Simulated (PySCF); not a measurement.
Input file:

```
{"job": {"xc": "mPW1PW91", "basis": "pcSseg-1", "solvent": "chloroform", "kind": "nmr", "pop": true}, "charge": 0, "multiplicity": 1}
C      2.652070    -0.787021    -0.043536
C      1.284078    -0.464684    -0.631797
C      0.302480     0.001557     0.440921
C     -1.072447     0.318978    -0.138995
C     -2.053106     0.775996     0.941290
O     -3.317404     1.117259     0.423762
H      3.335942    -1.116488    -0.822102
H      3.076608     0.091430     0.437311
H      2.570914    -1.577311     0.699642
H      1.388720     0.316326    -1.388097
H      0.883824    -1.352748    -1.126494
H      0.202219    -0.777236     1.200905
H      0.700761     0.891961     0.932215
H     -1.473392    -0.571408    -0.633514
H     -0.985091     1.106269    -0.890759
H     -1.684596     1.682841     1.426347
H     -2.152000    -0.008230     1.707298
H     -3.668340     0.358826    -0.056324
```

Run with:

```sh
OMP_NUM_THREADS=1 python ens_run.py task.json out
```

Geometry: GFN2-xTB.

Computed with mPW1PW91/pcSseg-1, SCF density, in a chloroform solvent model, non-relativistic (PySCF 2.14.0).

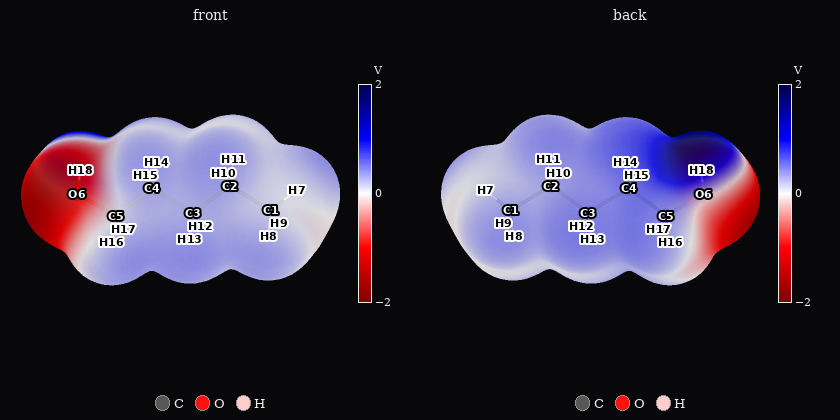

C₅H₁₂O (SMILES CCCCCO). The molecular electrostatic potential painted on the density surface at 0.001 e/bohr³, seen from the front and from behind; the colour scale runs from red (negative) to blue (positive).

### Which sites attract a positive test charge, and which a negative one?

A positive charge is drawn to the negative regions and a negative charge to the positive ones. The most negative region (about −1.7 V, or −39 kcal/mol for a unit charge) lies over O6, the most positive (about +1.8 V, or +42 kcal/mol for a unit charge) over H18. O6 is a likely acceptor of a hydrogen bond.

Time and hardware: the mPW1PW91/pcSseg-1 NMR shielding run behind this (18 atoms in its input) needed 24 s (wall time) on one thread of Arm Neoverse V1, with a peak memory of 0.88 GiB. The host was shared with other jobs.
